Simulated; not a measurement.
# Run report: Ac12HCl, molecular dynamics (part 1 of 3)

- system: Ac12HCl (slab, 14 atoms in the cell)
- method: DFT PBEsol, scalar-relativistic, plane waves, PAW, no spin polarisation

One setting was made poor on purpose. The input holds or restrains some coordinates. It belongs to a series of runs on one base structure; here: dynamics from the start.

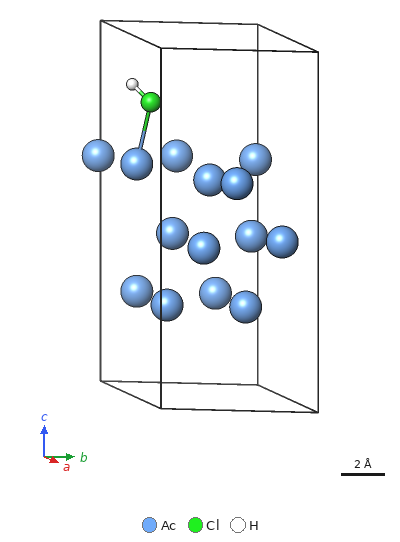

Fig. 1: The starting structure (ball-and-stick view of the cell of the calculation, with the vacuum cut short, seen slightly off an axis). An atom can appear more than once, as a periodic image.

The input
```yaml
accuracy: low
crystal:
  lattice:
    - [7.509474, 0.0, 0.0]
    - [3.754737, 6.503395, 0.0]
    - [0.0, 0.0, 20.13146]
  atoms:
    - { symbol: Ac, position: [0.1666667, 0.1666667, 0.0496735] }
    - { symbol: Ac, position: [0.6666667, 0.1666667, 0.0496735] }
    - { symbol: Ac, position: [0.1666667, 0.6666667, 0.0496735] }
    - { symbol: Ac, position: [0.6666667, 0.6666667, 0.0496735] }
    - { symbol: Ac, position: [-0.1624791, 0.33516729, 0.19876576] }
    - { symbol: Ac, position: [0.33517915, 0.32868872, 0.200827] }
    - { symbol: Ac, position: [-0.17064277, 0.83660649, 0.21767353] }
    - { symbol: Ac, position: [0.32889561, 0.83293099, 0.1983962] }
    - { symbol: Ac, position: [0.0379653, -0.02940384, 0.36400251] }
    - { symbol: Ac, position: [0.50019514, 0.03797537, 0.37499837] }
    - { symbol: Ac, position: [-0.02461846, 0.49290142, 0.36388318] }
    - { symbol: Ac, position: [0.50351674, 0.50054258, 0.34141938] }
    - { symbol: Cl, position: [0.56900594, 0.10131515, 0.52818247] }
    - { symbol: H, position: [0.48991677, 0.01385977, 0.56491079] }
basis:
  ecutwfc: 600.0
kpoints:
  mp_grid: { grid: [2, 2, 1] }
hamiltonian:
  xc: pbesol
scf:
  occupations: { method: fermi_dirac, width: 0.1 }
  lower_state_search: "off"
  max_iter: 79
md:
  timestep: 0.5
  n_steps: 120
  ensemble: nvt_nose_hoover
  temperature: 700.0
  initial_velocities: maxwell_boltzmann
  seed: 650816
  nose_hoover: { tau: 10.0, chain_length: 1 }
  constraints: [{ sites: [0, 1, 2, 3] }]
```

Machine: 4 threads of Intel Xeon (Sapphire Rapids), 16 GiB of memory available, shared host.

Launched with:
```bash
dft run input.yaml --threads 4 --pin off --max-ram 10240MiB --backend cpu --events-out ev --progress --plain --runs-dir out
```

Output
```
Warning: md: disabling space-group detection — thermal motion breaks the input geometry's symmetry, so no spatial operation reduces the k-mesh or symmetrises the density; time reversal is kept, so that k and −k are solved as one point where they differ and the mesh holds both, and exact exchange and, on two spinor components, a DFT+U term hold to it where the run has them: on two components no moment then forms, and a state that bears one, which a typed moment (crystal.atoms[].spin; refused beside efield: under a hybrid functional) reaches, can lie lower, under hf by electronvolts; crystal.symmetry.detect: false (a key that needs symmetry detection or time reversal refuses this as the deck is read) with time_reversal: false beside it drops time reversal too
Engine: dft, x86_64-unknown-linux-gnu
Pseudopotentials: kind: paw
Pseudopotential: Ac, paw, valence charge 21, recommended cutoff 590 eV (normal), Ac.paw
Pseudopotential: Cl, paw, valence charge 7, recommended cutoff 420 eV (normal), Cl.paw
Pseudopotential: H, paw, valence charge 1, recommended cutoff 420 eV (normal), H.paw
Functional definition: PBEsol
  exchange = pbesol_x
  correlation = pbesol_c
Crystal: 14 atoms, lattice volume = 983.162 Å³
Basis set: ecut = 600 eV, 32679 PW (Γ), exchange–correlation on 144×144×360 points (8 copies of the dense FFT grid, shifted against one another)
Bands: 156, of which v1, the nominal top of the filled ones, is band 130 counted from 1 (129 counted from 0)
Symmetry: 1 space group operations
k-points: 4
Non-local potential: Ac, projectors of the file, l = 0: 3, l = 1: 3, l = 2: 3, l = 3: 3
Non-local potential: Cl, projectors of the file, l = 0: 2, l = 1: 2, l = 2: 2
Non-local potential: H, projectors of the file, l = 0: 2, l = 1: 1
PAW form: soft (Blöchl's): semilocal exchange-correlation on the pseudo side does not see the compensation charge
PAW frozen core: Ac, regenerated for the run's functional, and the local potential with it (the file was generated under x = pbe(κ = 0.804, μ = 0.2195149727645171), c = pbe(β = 0.06672455060314922))
PAW frozen core: Cl, regenerated for the run's functional, and the local potential with it (the file was generated under x = pbe(κ = 0.804, μ = 0.2195149727645171), c = pbe(β = 0.06672455060314922))
PAW one-centre angular grid: Ac, 590 points (default); XC on 64 Gauss nodes
PAW one-centre angular grid: Cl, 110 points (default); XC on 64 Gauss nodes
PAW one-centre angular grid: H, 110 points (default); XC on 64 Gauss nodes
Initial density: superposition of atomic densities (neutral atoms: chi_scale 0, normalization atom)
Initial wavefunctions: pseudopotential atomic-orbital guess
Functional: x = pbesol(κ = 0.804, μ = 0.12345679012345678), c = pbesol(β = 0.046)
SCF iter   1: F=—  HF=-191380.511855 eV  |F-HF|=—  |Δ(HF+E_count)|=         —  Δρ=2.03e-2  dr2=8.48e1  ethr=3.10e-3  ⟨swp⟩=10.2  Hψ=2938  notcnv=0
preconditioner: auto → LDOS  [metal: Δε(μ)=0.038 eV  Ē_g=11.629 eV  σ=0.100 eV  W_gap=0.10  n_scr=188 (ndim 8)  ℏωp=12.8 eV  f_vac=0.414  D(μ)=15.16/eV (n_scr^D=64)  β→1.0]
SCF iter   2: F=—  HF=-191375.044464 eV  |F-HF|=—  |Δ(HF+E_count)|=    5.47e0  Δρ=1.49e-2  dr2=5.49e1  ethr=3.10e-3  ⟨swp⟩=12.8  Hψ=2604  notcnv=0  defer=3
SCF iter   3: F=—  HF=-191372.717076 eV  |F-HF|=—  |Δ(HF+E_count)|=    2.33e0  Δρ=4.49e-3  dr2=3.72e0  ethr=3.10e-3  ⟨swp⟩=11.8  Hψ=1855  notcnv=0  defer=3
SCF iter   4: F=—  HF=-191372.429422 eV  |F-HF|=—  |Δ(HF+E_count)|=   2.88e-1  Δρ=1.87e-3  dr2=3.15e-1  ethr=1.43e-3  ⟨swp⟩=6.2  Hψ=839  notcnv=0  defer=2
SCF iter   5: F=—  HF=-191372.402115 eV  |F-HF|=—  |Δ(HF+E_count)|=   2.73e-2  Δρ=8.18e-4  dr2=1.46e-2  ethr=1.21e-4  ⟨swp⟩=4.8  Hψ=891  notcnv=0  defer=2
SCF iter   6: F=—  HF=-191372.399724 eV  |F-HF|=—  |Δ(HF+E_count)|=   2.39e-3  Δρ=2.99e-4  dr2=1.79e-3  ethr=5.60e-6  ⟨swp⟩=3.0  Hψ=1129  notcnv=0
SCF iter   7: F=—  HF=-191372.399778 eV  |F-HF|=—  |Δ(HF+E_count)|=   5.42e-5  Δρ=1.34e-4  dr2=1.61e-3  ethr=6.89e-7  ⟨swp⟩=3.0  Hψ=915  notcnv=0
SCF iter   8: F=—  HF=-191372.399676 eV  |F-HF|=—  |Δ(HF+E_count)|=   1.02e-4  Δρ=5.04e-5  dr2=4.11e-4  ethr=6.21e-7  ⟨swp⟩=2.0  Hψ=802  notcnv=0
SCF iter   9: F=—  HF=-191372.399635 eV  |F-HF|=—  |Δ(HF+E_count)|=   4.07e-5  Δρ=1.35e-5  dr2=5.03e-6  ethr=1.58e-7  ⟨swp⟩=2.0  Hψ=724  notcnv=0
SCF iter  10: F=—  HF=-191372.400609 eV  |F-HF|=—  |Δ(HF+E_count)|=   9.74e-4  Δρ=7.16e-6  dr2=1.67e-6  ethr=1.93e-9  ⟨swp⟩=3.2  Hψ=1039  notcnv=0
SCF iter  11: F=—  HF=-191372.400609 eV  |F-HF|=—  |Δ(HF+E_count)|=   6.44e-8  Δρ=2.31e-6  dr2=4.03e-7  ethr=6.44e-10  ⟨swp⟩=2.8  Hψ=869  notcnv=0
SCF iter  12: F=-191372.400609 eV  HF=-191372.400609 eV  |F-HF|=1.43e-9  |Δ(HF+E_count)|=   1.53e-8  Δρ=6.87e-7  dr2=1.08e-8  ethr=5.38e-12  ⟨swp⟩=4.5  Hψ=2831  notcnv=0
SCF 1 converged in 12 iterations: F = -191372.400609 eV  dr2 = 1.08e-8
  greatest PAW one-centre occupation: 0.994 electrons in one spin orbital (limit 2), on the Ac atom at site 4 (counted from 0), in its partial waves of l = 2
md step     0: t =     0.00 fs  T =   700.0 K  F+E_penalty+E_count = -191372.40060867 eV  E_kin = 0.904820 eV  conserved = -191371.49578867 eV  (12 SCF iters)
Initial density: handed on by an earlier stage of this run
Initial wavefunctions: those handed on with the density
iter 1 solved again at ethr=4.17e-7 eV; its pass at ethr=3.10e-3 eV (dr2=1.09e-3 eV) is discarded
SCF iter   1: F=—  HF=-191372.398994 eV  |F-HF|=—  |Δ(HF+E_count)|=         —  Δρ=3.41e-4  dr2=1.17e-3  ethr=4.17e-7  ⟨swp⟩=3.0  Hψ=3351  notcnv=0
preconditioner: auto → LDOS  [metal: Δε(μ)=0.115 eV  Ē_g=11.510 eV  σ=0.100 eV  W_gap=0.28  n_scr=188 (ndim 8)  ℏωp=12.6 eV  f_vac=0.432  D(μ)=21.06/eV (n_scr^D=138)  β→1.0]
SCF iter   2: F=—  HF=-191372.398947 eV  |F-HF|=—  |Δ(HF+E_count)|=   4.71e-5  Δρ=7.86e-5  dr2=8.79e-5  ethr=4.17e-7  ⟨swp⟩=3.0  Hψ=860  notcnv=0
SCF iter   3: F=—  HF=-191372.399000 eV  |F-HF|=—  |Δ(HF+E_count)|=   5.30e-5  Δρ=3.41e-5  dr2=1.39e-5  ethr=3.38e-8  ⟨swp⟩=3.0  Hψ=887  notcnv=0
SCF iter   4: F=—  HF=-191372.399914 eV  |F-HF|=—  |Δ(HF+E_count)|=   9.15e-4  Δρ=4.93e-6  dr2=4.52e-7  ethr=5.35e-9  ⟨swp⟩=3.0  Hψ=886  notcnv=0
SCF iter   5: F=—  HF=-191372.399915 eV  |F-HF|=—  |Δ(HF+E_count)|=   3.22e-7  Δρ=2.46e-6  dr2=1.05e-7  ethr=1.74e-10  ⟨swp⟩=3.0  Hψ=930  notcnv=0
SCF iter   6: F=-191372.399915 eV  HF=-191372.399915 eV  |F-HF|=1.46e-9  |Δ(HF+E_count)|=   1.02e-9  Δρ=6.92e-7  dr2=1.01e-8  ethr=5.38e-12  ⟨swp⟩=4.0  Hψ=2370  notcnv=0
SCF 2 converged in 6 iterations: F = -191372.399915 eV  dr2 = 1.01e-8
md step     1: t =     0.50 fs  T =   699.5 K  F+E_penalty+E_count = -191372.39991464 eV  E_kin = 0.904140 eV  conserved = -191371.49577515 eV  (6 SCF iters)
[... from here on the SCF iterations and repeated set-up lines of each step are left out, up to the last step ...]
md step     2: t =     1.00 fs  T =   697.5 K  F+E_penalty+E_count = -191372.39730897 eV  E_kin = 0.901585 eV  conserved = -191371.49572970 eV  (6 SCF iters)
md step     3: t =     1.50 fs  T =   694.6 K  F+E_penalty+E_count = -191372.39348229 eV  E_kin = 0.897848 eV  conserved = -191371.49566152 eV  (6 SCF iters)
md step     4: t =     2.00 fs  T =   691.6 K  F+E_penalty+E_count = -191372.38947290 eV  E_kin = 0.893967 eV  conserved = -191371.49558917 eV  (6 SCF iters)
md step     5: t =     2.50 fs  T =   689.3 K  F+E_penalty+E_count = -191372.38638126 eV  E_kin = 0.891038 eV  conserved = -191371.49553534 eV  (3 SCF iters)
md step     6: t =     3.00 fs  T =   688.4 K  F+E_penalty+E_count = -191372.38502417 eV  E_kin = 0.889874 eV  conserved = -191371.49551834 eV  (2 SCF iters)
md step     7: t =     3.50 fs  T =   689.1 K  F+E_penalty+E_count = -191372.38566007 eV  E_kin = 0.890732 eV  conserved = -191371.49554400 eV  (3 SCF iters)
md step     8: t =     4.00 fs  T =   691.0 K  F+E_penalty+E_count = -191372.38790316 eV  E_kin = 0.893233 eV  conserved = -191371.49560260 eV  (3 SCF iters)
md step     9: t =     4.50 fs  T =   693.6 K  F+E_penalty+E_count = -191372.39086429 eV  E_kin = 0.896498 eV  conserved = -191371.49567370 eV  (2 SCF iters)
md step    10: t =     5.00 fs  T =   695.8 K  F+E_penalty+E_count = -191372.39345334 eV  E_kin = 0.899442 eV  conserved = -191371.49573545 eV  (7 SCF iters)
md step    11: t =     5.50 fs  T =   697.1 K  F+E_penalty+E_count = -191372.39471467 eV  E_kin = 0.901113 eV  conserved = -191371.49577230 eV  (4 SCF iters)
md step    12: t =     6.00 fs  T =   697.0 K  F+E_penalty+E_count = -191372.39407398 eV  E_kin = 0.900932 eV  conserved = -191371.49577827 eV  (3 SCF iters)
md step    13: t =     6.50 fs  T =   695.3 K  F+E_penalty+E_count = -191372.39143492 eV  E_kin = 0.898801 eV  conserved = -191371.49575653 eV  (3 SCF iters)
md step    14: t =     7.00 fs  T =   692.4 K  F+E_penalty+E_count = -191372.38713355 eV  E_kin = 0.895055 eV  conserved = -191371.49571614 eV  (3 SCF iters)
md step    15: t =     7.50 fs  T =   688.8 K  F+E_penalty+E_count = -191372.38180285 eV  E_kin = 0.890334 eV  conserved = -191371.49566795 eV  (3 SCF iters)
md step    16: t =     8.00 fs  T =   685.0 K  F+E_penalty+E_count = -191372.37620736 eV  E_kin = 0.885415 eV  conserved = -191371.49562153 eV  (3 SCF iters)
md step    17: t =     8.50 fs  T =   681.6 K  F+E_penalty+E_count = -191372.37109249 eV  E_kin = 0.881058 eV  conserved = -191371.49558364 eV  (3 SCF iters)
md step    18: t =     9.00 fs  T =   679.2 K  F+E_penalty+E_count = -191372.36707082 eV  E_kin = 0.877894 eV  conserved = -191371.49555860 eV  (3 SCF iters)
md step    19: t =     9.50 fs  T =   678.0 K  F+E_penalty+E_count = -191372.36454874 eV  E_kin = 0.876342 eV  conserved = -191371.49554863 eV  (2 SCF iters)
md step    20: t =    10.00 fs  T =   678.1 K  F+E_penalty+E_count = -191372.36368744 eV  E_kin = 0.876571 eV  conserved = -191371.49555449 eV  (6 SCF iters)
md step    21: t =    10.50 fs  T =   679.6 K  F+E_penalty+E_count = -191372.36439128 eV  E_kin = 0.878487 eV  conserved = -191371.49557550 eV  (3 SCF iters)
md step    22: t =    11.00 fs  T =   682.1 K  F+E_penalty+E_count = -191372.36631870 eV  E_kin = 0.881745 eV  conserved = -191371.49560959 eV  (3 SCF iters)
md step    23: t =    11.50 fs  T =   685.3 K  F+E_penalty+E_count = -191372.36891686 eV  E_kin = 0.885781 eV  conserved = -191371.49565312 eV  (3 SCF iters)
md step    24: t =    12.00 fs  T =   688.4 K  F+E_penalty+E_count = -191372.37148491 eV  E_kin = 0.889885 eV  conserved = -191371.49570008 eV  (3 SCF iters)
md step    25: t =    12.50 fs  T =   691.1 K  F+E_penalty+E_count = -191372.37327114 eV  E_kin = 0.893292 eV  conserved = -191371.49574238 eV  (2 SCF iters)
md step    26: t =    13.00 fs  T =   692.7 K  F+E_penalty+E_count = -191372.37360402 eV  E_kin = 0.895323 eV  conserved = -191371.49577032 eV  (3 SCF iters)
md step    27: t =    13.50 fs  T =   692.8 K  F+E_penalty+E_count = -191372.37204397 eV  E_kin = 0.895535 eV  conserved = -191371.49577460 eV  (3 SCF iters)
md step    28: t =    14.00 fs  T =   691.5 K  F+E_penalty+E_count = -191372.36852341 eV  E_kin = 0.893861 eV  conserved = -191371.49574990 eV  (3 SCF iters)
md step    29: t =    14.50 fs  T =   689.1 K  F+E_penalty+E_count = -191372.36342565 eV  E_kin = 0.890687 eV  conserved = -191371.49569808 eV  (3 SCF iters)
md step    30: t =    15.00 fs  T =   686.1 K  F+E_penalty+E_count = -191372.35755077 eV  E_kin = 0.886814 eV  conserved = -191371.49563023 eV  (6 SCF iters)
md step    31: t =    15.50 fs  T =   683.3 K  F+E_penalty+E_count = -191372.35194170 eV  E_kin = 0.883284 eV  conserved = -191371.49556496 eV  (4 SCF iters)
md step    32: t =    16.00 fs  T =   681.6 K  F+E_penalty+E_count = -191372.34759861 eV  E_kin = 0.881095 eV  conserved = -191371.49552265 eV  (3 SCF iters)
md step    33: t =    16.50 fs  T =   681.5 K  F+E_penalty+E_count = -191372.34517036 eV  E_kin = 0.880896 eV  conserved = -191371.49551728 eV  (3 SCF iters)
md step    34: t =    17.00 fs  T =   682.9 K  F+E_penalty+E_count = -191372.34474249 eV  E_kin = 0.882776 eV  conserved = -191371.49555029 eV  (2 SCF iters)
md step    35: t =    17.50 fs  T =   685.6 K  F+E_penalty+E_count = -191372.34581270 eV  E_kin = 0.886241 eV  conserved = -191371.49560995 eV  (3 SCF iters)
md step    36: t =    18.00 fs  T =   688.8 K  F+E_penalty+E_count = -191372.34746399 eV  E_kin = 0.890382 eV  conserved = -191371.49567673 eV  (3 SCF iters)
md step    37: t =    18.50 fs  T =   691.8 K  F+E_penalty+E_count = -191372.34865962 eV  E_kin = 0.894162 eV  conserved = -191371.49573113 eV  (2 SCF iters)
md step    38: t =    19.00 fs  T =   693.7 K  F+E_penalty+E_count = -191372.34854109 eV  E_kin = 0.896716 eV  conserved = -191371.49576040 eV  (3 SCF iters)
md step    39: t =    19.50 fs  T =   694.4 K  F+E_penalty+E_count = -191372.34662945 eV  E_kin = 0.897552 eV  conserved = -191371.49576091 eV  (3 SCF iters)
md step    40: t =    20.00 fs  T =   693.7 K  F+E_penalty+E_count = -191372.34288878 eV  E_kin = 0.896620 eV  conserved = -191371.49573651 eV  (6 SCF iters)
md step    41: t =    20.50 fs  T =   691.8 K  F+E_penalty+E_count = -191372.33766845 eV  E_kin = 0.894262 eV  conserved = -191371.49569651 eV  (4 SCF iters)
md step    42: t =    21.00 fs  T =   689.4 K  F+E_penalty+E_count = -191372.33157407 eV  E_kin = 0.891078 eV  conserved = -191371.49565091 eV  (4 SCF iters)
md step    43: t =    21.50 fs  T =   686.8 K  F+E_penalty+E_count = -191372.32531845 eV  E_kin = 0.887788 eV  conserved = -191371.49560755 eV  (3 SCF iters)
md step    44: t =    22.00 fs  T =   684.7 K  F+E_penalty+E_count = -191372.31958933 eV  E_kin = 0.885090 eV  conserved = -191371.49557234 eV  (3 SCF iters)
md step    45: t =    22.50 fs  T =   683.6 K  F+E_penalty+E_count = -191372.31495013 eV  E_kin = 0.883559 eV  conserved = -191371.49554905 eV  (3 SCF iters)
md step    46: t =    23.00 fs  T =   683.6 K  F+E_penalty+E_count = -191372.31177572 eV  E_kin = 0.883578 eV  conserved = -191371.49553984 eV  (2 SCF iters)
md step    47: t =    23.50 fs  T =   684.9 K  F+E_penalty+E_count = -191372.31021702 eV  E_kin = 0.885304 eV  conserved = -191371.49554536 eV  (3 SCF iters)
md step    48: t =    24.00 fs  T =   687.5 K  F+E_penalty+E_count = -191372.31018834 eV  E_kin = 0.888650 eV  conserved = -191371.49556511 eV  (2 SCF iters)
md step    49: t =    24.50 fs  T =   691.1 K  F+E_penalty+E_count = -191372.31137400 eV  E_kin = 0.893292 eV  conserved = -191371.49559753 eV  (3 SCF iters)
md step    50: t =    25.00 fs  T =   695.3 K  F+E_penalty+E_count = -191372.31325584 eV  E_kin = 0.898698 eV  conserved = -191371.49563926 eV  (7 SCF iters)
md step    51: t =    25.50 fs  T =   699.5 K  F+E_penalty+E_count = -191372.31516721 eV  E_kin = 0.904180 eV  conserved = -191371.49568525 eV  (3 SCF iters)
md step    52: t =    26.00 fs  T =   703.2 K  F+E_penalty+E_count = -191372.31638017 eV  E_kin = 0.908992 eV  conserved = -191371.49572827 eV  (2 SCF iters)
md step    53: t =    26.50 fs  T =   705.9 K  F+E_penalty+E_count = -191372.31622842 eV  E_kin = 0.912447 eV  conserved = -191371.49575859 eV  (3 SCF iters)
md step    54: t =    27.00 fs  T =   707.2 K  F+E_penalty+E_count = -191372.31425577 eV  E_kin = 0.914078 eV  conserved = -191371.49576628 eV  (3 SCF iters)
md step    55: t =    27.50 fs  T =   706.9 K  F+E_penalty+E_count = -191372.31036124 eV  E_kin = 0.913772 eV  conserved = -191371.49574507 eV  (3 SCF iters)
md step    56: t =    28.00 fs  T =   705.5 K  F+E_penalty+E_count = -191372.30489208 eV  E_kin = 0.911872 eV  conserved = -191371.49569552 eV  (3 SCF iters)
```

The PBEsol dynamics run behind this (14 atoms in its input) took 21 min of wall time on 4 threads of Intel Xeon Platinum 8488C (Sapphire Rapids). The machine was shared, so the time is rough. The program was a development build.
